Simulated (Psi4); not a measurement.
**GeCl$_{4}$: molecular dynamics (part 1 of 2)**

System: GeCl$_{4}$.
Method: PBE0/STO-3G, RKS, dispersion D3(BJ) (Psi4 1.11).

The geometry comes from this level: PBE0-D4/def2-TZVP.

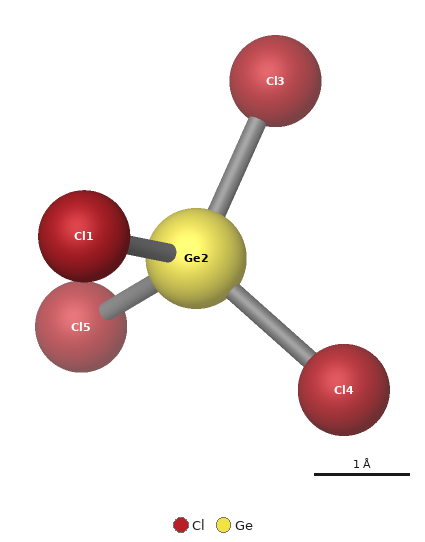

*The input geometry (ball-and-stick view, seen at an oblique angle; atoms are numbered from 1 in the order of the input). Sticks mark near contacts.*

Bond lengths as drawn: Cl–Ge 2.12 Å.

Input file (cl4ge_ase.py)
```python
import numpy as np
from ase.calculators.psi4 import Psi4
from ase import Atoms
from ase import units
from ase.md.velocitydistribution import MaxwellBoltzmannDistribution, Stationary
from ase.md.verlet import VelocityVerlet

a = Atoms(['Cl', 'Ge', 'Cl', 'Cl', 'Cl'], positions=[
    [-0.989190, -0.081580, 1.868640],
    [0.000090, -0.000040, 0.000100],
    [1.631480, -1.347370, 0.005960],
    [-1.351400, -0.535660, -1.537220],
    [0.709020, 1.964660, -0.337480],
])
calc = Psi4(atoms=a, method='pbe0-d3(bj)', basis='STO-3G', memory='1600MB', num_threads=1, charge=0, multiplicity=1, label='psi4-calc')
calc.psi4.set_options({'df_basis_scf': 'def2-universal-jkfit'})
a.calc = calc

MaxwellBoltzmannDistribution(a, temperature_K=100.0, rng=np.random.default_rng(883))
Stationary(a)
dyn = VelocityVerlet(a, 0.25 * units.fs)
def show():
    ep, ek = a.get_potential_energy(), a.get_kinetic_energy()
    print(f'step {dyn.nsteps:3d}  Epot {ep:14.6f}  Ekin {ek:9.6f}  Etot {ep + ek:14.6f} eV  T {a.get_temperature():7.1f} K')
dyn.attach(show)
dyn.run(25)
```

Run as:
```bash
python cl4ge_ase.py
```

Log
```
gradient() will perform analytic gradient computation.

   => Loading Basis Set <=

    Name: STO-3G
    Role: ORBITAL
    Keyword: BASIS

   => PBE0-D3(BJ): Empirical Dispersion <=

        s6 =       1.000000
        s8 =       1.217700
        a1 =       0.414500
        a2 =       4.859300

         ---------------------------------------------------------
                                   SCF
                              RKS Reference
                        1 Threads,   1525 MiB Core
         ---------------------------------------------------------

  ==> Geometry <==

    Molecular point group: c1
    Full point group: C1

    Geometry (in Angstrom), charge = 0, multiplicity = 1:

       Center              X                  Y                   Z               Mass
    ------------   -----------------  -----------------  -----------------  -----------------
         CL          -0.987678566330    -0.075511254899     1.872641346485    34.968852682000
         GE           0.002999179784     0.000970909449     0.003881272469    73.921177761000
         CL           1.641853833286    -1.361646064692    -0.000805110297    34.968852682000
         CL          -1.375799430020    -0.543806706389    -1.542709721114    34.968852682000
         CL           0.715284152313     1.978911606056    -0.337331194671    34.968852682000

  Running in c1 symmetry.

  Rotational constants: A =      0.04000  B =      0.03992  C =      0.03962 [cm^-1]
  Rotational constants: A =   1199.18568  B =   1196.68646  C =   1187.82114 [MHz]
  Nuclear repulsion =  804.423558485284389

  Charge       = 0
  Multiplicity = 1
  Electrons    = 100
  Nalpha       = 50
  Nbeta        = 50

  ==> Algorithm <==

  SCF Algorithm Type is DF.
  DIIS enabled.
  MOM disabled.
  Fractional occupation disabled.
  Guess Type is SAD.
  Energy threshold   = 1.00e-08
  Density threshold  = 1.00e-08
  Integral threshold = 1.00e-12

  ==> Primary Basis <==

  Basis Set: STO-3G
    Blend: STO-3G
    Number of shells: 28
    Number of basis functions: 54
    Number of Cartesian functions: 55
    Spherical Harmonics?: true
    Max angular momentum: 2

  ==> DFT Potential <==

   => LibXC <=

    Version 7.1.2

   => Composite Functional: PBE0-D3BJ2B <=

    PBE0-d3bj2b Hyb-GGA Exchange-Correlation Functional

    Deriv               =              1
    GGA                 =           TRUE
    Meta                =          FALSE

    Exchange Hybrid     =           TRUE
    MP2 Hybrid          =          FALSE

   => Exchange Functionals <=

    0.7500   Perdew, Burke & Ernzerhof

   => Exact (HF) Exchange <=

    0.2500               HF

   => Correlation Functionals <=

    1.0000   Perdew, Burke & Ernzerhof

   => LibXC Density Thresholds  <==

    XC_HYB_GGA_XC_PBEH:  1.00E-15

   => Molecular Quadrature <=

    Radial Scheme          =       TREUTLER
    Pruning Scheme         =           NONE
    Nuclear Scheme         =       TREUTLER

    Blocking Scheme        =         OCTREE
    BS radius alpha        =              1
    Pruning alpha          =              1
    Radial Points          =             75
    Spherical Points       =            302
    Total Points           =          99326
    Total Blocks           =            828
    Max Points             =            255
    Max Functions          =             42
    Weights Tolerance      =       1.00E-15

   => Loading Basis Set <=

    Name: DEF2-UNIVERSAL-JKFIT
    Role: JKFIT
    Keyword: DF_BASIS_SCF

  ==> Integral Setup <==

  DFHelper Memory: AOs need 0.019 GiB; user supplied 1.029 GiB.
  SCF_SUBTYPE=INCORE selected. In-core MEM_DF algorithm will be used.
  Using in-core AOs.

  ==> MemDFJK: Density-Fitted J/K Matrices <==

    J tasked:                   Yes
    K tasked:                   Yes
    wK tasked:                   No
    Memory [MiB]:              1054
    Algorithm:                 Core
    Schwarz Cutoff:           1E-12
    Mask sparsity (%):      17.2154
    Fitting Condition:        1E-10

   => Auxiliary Basis Set <=

  Basis Set: DEF2-UNIVERSAL-JKFIT
    Blend: DEF2-UNIVERSAL-JKFIT
    Number of shells: 212
    Number of basis functions: 778
    Number of Cartesian functions: 991
    Spherical Harmonics?: true
    Max angular momentum: 5

  Cached 100.0% of DFT collocation blocks in 0.088 [GiB].

  Minimum eigenvalue in the overlap matrix is 3.2045015113E-01.
  Reciprocal condition number of the overlap matrix is 1.7770268670E-01.
    Using symmetric orthogonalization.

  ==> Pre-Iterations <==

  SCF Guess: Superposition of Atomic Densities via on-the-fly atomic UHF (no occupation information).

   -------------------------
    Irrep   Nso     Nmo
   -------------------------
     A         54      54
   -------------------------
    Total      54      54
   -------------------------

  ==> Iterations <==

                           Total Energy        Delta E     RMS |[F,P]|

   @DF-RKS iter SAD: -3871.28333340390054   -3.87128e+03   0.00000e+00
   @DF-RKS iter   1: -3873.09452207310824   -1.81119e+00   1.02955e-02 DIIS/ADIIS
   @DF-RKS iter   2: -3873.19032253057048   -9.58005e-02   5.67369e-03 DIIS/ADIIS
   @DF-RKS iter   3: -3873.26786276134908   -7.75402e-02   1.22693e-03 DIIS/ADIIS
   @DF-RKS iter   4: -3873.27179347429819   -3.93071e-03   6.97269e-05 DIIS
   @DF-RKS iter   5: -3873.27180520320644   -1.17289e-05   3.62588e-06 DIIS
   @DF-RKS iter   6: -3873.27180524962478   -4.64183e-08   1.44305e-06 DIIS
   @DF-RKS iter   7: -3873.27180525847780   -8.85302e-09   1.12514e-07 DIIS
   @DF-RKS iter   8: -3873.27180525856602   -8.82210e-11   8.80886e-09 DIIS
  Energy and wave function converged.

  ==> Post-Iterations <==

   Electrons on quadrature grid:
      Ntotal   =   99.9999963089 ; deviation = -3.691e-06

    Orbital Energies [Eh]
    ---------------------

    Doubly Occupied:

       1A   -394.652707     2A   -100.658942     3A   -100.656466
       4A   -100.656287     5A   -100.653032     6A    -48.276596
       7A    -43.875220     8A    -43.875188     9A    -43.875178
      10A     -9.363449    11A     -9.361078    12A     -9.360763
      13A     -9.357700    14A     -7.113097    15A     -7.110753
      16A     -7.110431    17A     -7.107373    18A     -7.099102
      19A     -7.099094    20A     -7.096739    21A     -7.096710
      22A     -7.096523    23A     -7.096510    24A     -7.093446
      25A     -7.093431    26A     -5.761054    27A     -3.972840
      28A     -3.972704    29A     -3.972598    30A     -0.872037
      31A     -0.823408    32A     -0.821179    33A     -0.818466
      34A     -0.522813    35A     -0.426781    36A     -0.425552
      37A     -0.424217    38A     -0.403519    39A     -0.403363
      40A     -0.401557    41A     -0.401182    42A     -0.400752
      43A     -0.316403    44A     -0.316228    45A     -0.306166
      46A     -0.305712    47A     -0.305216    48A     -0.304751
      49A     -0.303734    50A     -0.303674

    Virtual:

      51A     -0.006090    52A      0.109812    53A      0.112916
      54A      0.115223

    Final Occupation by Irrep:
              A
    DOCC [    50 ]
    NA   [    50 ]
    NB   [    50 ]

  @DF-RKS Final Energy: -3873.27180525856602

   => Energetics <=

    Nuclear Repulsion Energy =            804.4235584852843886
    One-Electron Energy =               -6999.2731494518502586
    Two-Electron Energy =                2466.3115906647226439
    DFT Exchange-Correlation Energy =    -144.7260265832344714
    Empirical Dispersion Energy =          -0.0077783734877518
    VV10 Nonlocal Energy =                  0.0000000000000000
    Total Energy =                      -3873.2718052585660189

Computation Completed

Properties will be evaluated at   0.000000,   0.000000,   0.000000 [a0]

Properties computed using the SCF density matrix

 Multipole Moments:

 ------------------------------------------------------------------------------------
     Multipole            Electronic (a.u.)      Nuclear  (a.u.)        Total (a.u.)
 ------------------------------------------------------------------------------------

 L = 1.  Multiply by 2.5417464519 to convert [e a0] to [Debye]
 Dipole X            :          0.0358314           -0.0223109            0.0135204
 Dipole Y            :          0.0128752           -0.0072226            0.0056526
 Dipole Z            :          0.0538446           -0.0288728            0.0249717
 Magnitude           :                                                    0.0289541

 ------------------------------------------------------------------------------------

	total time  =          2 seconds =       0.03 minutes

         ------------------------------------------------------------
                                   SCF GRAD
         ------------------------------------------------------------

  ==> Geometry <==

    Molecular point group: c1
    Full point group: C1

    Geometry (in Angstrom), charge = 0, multiplicity = 1:

       Center              X                  Y                   Z               Mass
    ------------   -----------------  -----------------  -----------------  -----------------
         CL          -0.987678566330    -0.075511254899     1.872641346485    34.968852682000
         GE           0.002999179784     0.000970909449     0.003881272469    73.921177761000
         CL           1.641853833286    -1.361646064692    -0.000805110297    34.968852682000
         CL          -1.375799430020    -0.543806706389    -1.542709721114    34.968852682000
         CL           0.715284152313     1.978911606056    -0.337331194671    34.968852682000

  Nuclear repulsion =  804.423558485284389

  ==> Basis Set <==

  Basis Set: STO-3G
    Blend: STO-3G
    Number of shells: 28
    Number of basis functions: 54
    Number of Cartesian functions: 55
    Spherical Harmonics?: true
    Max angular momentum: 2

  ==> DFJKGrad: Density-Fitted SCF Gradients <==

    Gradient:                    1
    J tasked:                  Yes
    K tasked:                  Yes
    wK tasked:                  No
    Integrals threads:           1
    Memory [MiB]:             1144
    Schwarz Cutoff:          1E-12
    Fitting Condition:       1E-10

   => Auxiliary Basis Set <=

  Basis Set: DEF2-UNIVERSAL-JKFIT
    Blend: DEF2-UNIVERSAL-JKFIT
    Number of shells: 212
    Number of basis functions: 778
    Number of Cartesian functions: 991
    Spherical Harmonics?: true
    Max angular momentum: 5

  ==> DFT Potential <==

   => LibXC <=

    Version 7.1.2

   => Composite Functional: PBE0-D3BJ2B <=

    PBE0-d3bj2b Hyb-GGA Exchange-Correlation Functional

    Deriv               =              1
    GGA                 =           TRUE
    Meta                =          FALSE

    Exchange Hybrid     =           TRUE
    MP2 Hybrid          =          FALSE

   => Exchange Functionals <=

    0.7500   Perdew, Burke & Ernzerhof

   => Exact (HF) Exchange <=

    0.2500               HF

   => Correlation Functionals <=

    1.0000   Perdew, Burke & Ernzerhof

   => LibXC Density Thresholds  <==

    XC_HYB_GGA_XC_PBEH:  1.00E-15

   => Molecular Quadrature <=

    Radial Scheme          =       TREUTLER
    Pruning Scheme         =           NONE
    Nuclear Scheme         =       TREUTLER

    Blocking Scheme        =         OCTREE
    BS radius alpha        =              1
    Pruning alpha          =              1
    Radial Points          =             75
    Spherical Points       =            302
    Total Points           =          99326
    Total Blocks           =            828
    Max Points             =            255
    Max Functions          =             42
    Weights Tolerance      =       1.00E-15

  -Total Gradient:
     Atom            X                  Y                   Z
    ------   -----------------  -----------------  -----------------
       1        0.001022672810     0.000382733820    -0.002560602894
       2        0.000489070796     0.001226433699     0.006202386625
       3        0.001763107590    -0.001588825126     0.000085155741
       4       -0.003909207489    -0.001417201016    -0.003632781249
       5        0.000554246682     0.001895599086    -0.000182093402

	total time  =          0 seconds =       0.00 minutes
```

Timing: the Psi4 run behind this (5 atoms in its input) needed 57 s of wall time on one thread of Intel Xeon 6975P-C (Granite Rapids). The host was shared, so the time is rough.
